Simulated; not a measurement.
# Bridging oxygens in 62SiO₂–21B₂O₃–8Na₂O–8MgO (mol %) glass

A 62SiO₂–21B₂O₃–8Na₂O–8MgO (mol %) glass at 2.50 g/cm³. 80 atoms were held at 3000 K as a melt, then quenched to 300 K at 50 K/ps, with Guillot and Sator's pair potential (2007) with the boron terms of Wang and co-workers (2018), and the energy was minimised.

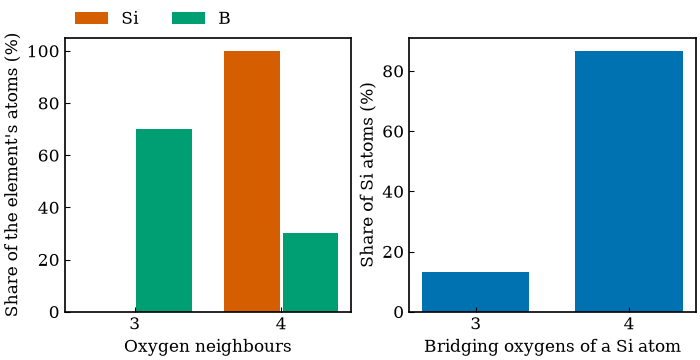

All 15 Si atoms have four oxygen neighbours. Of the 10 B atoms 7 have three oxygen neighbours and 3 have four. Bonds to Na and Mg aren't counted here. An oxygen bridges where it is bound to two or more Si or B atoms: 43 of the 49 oxygens do, 6 hang on one such atom. On average a Si atom has 3.87 bridging oxygens. Neighbouring units (each a Si or B atom with its oxygens) share one corner each, never an edge.

Unless a measurement is named, the values are calculated.

Cost of the run (SCF, PBEsol, Na4Mg2Si15B10O49, 80 atoms, k-mesh 1×1×1, cutoff 420 eV): 8.1 s of wall time on 4 threads of Arm Neoverse V1, shared host.
